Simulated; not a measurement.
# Layer-resolved density of states of N/Na(110)

The density of states of N/Na(110), projected onto the atoms of each layer (PBE-D3(BJ), 5 × 5 k-points in the plane). Symbols along the top name the layers, the dashed line is the Fermi level. The brightest or darkest 1 % of values share one colour.

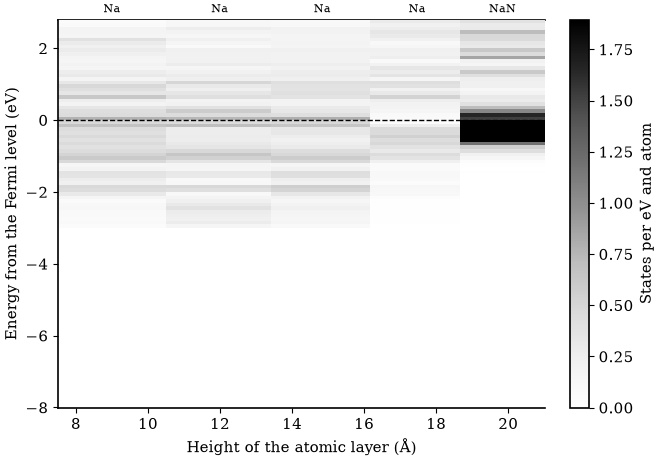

Within 1 eV of the Fermi level the NaN layer at 19.8 Å has the most states, 1.45 per eV and atom, and the Na layer at 17.5 Å the fewest, 0.32. There is one N atom to 25.3 Å² of surface. N sits on the upper face alone, on top of metal atoms; whether it would rather sit elsewhere isn't told here. The lower face is bare. Only some of the empty bands were computed, so the map stops below the last of them and may lack states near its top.

The run (relaxation of atoms and DOS, PBE-D3(BJ), Na8N, 18 atoms, k-mesh 5×5×1, cutoff 420 eV) took 7.7 min on 4 threads of Arm Neoverse V1, shared host.
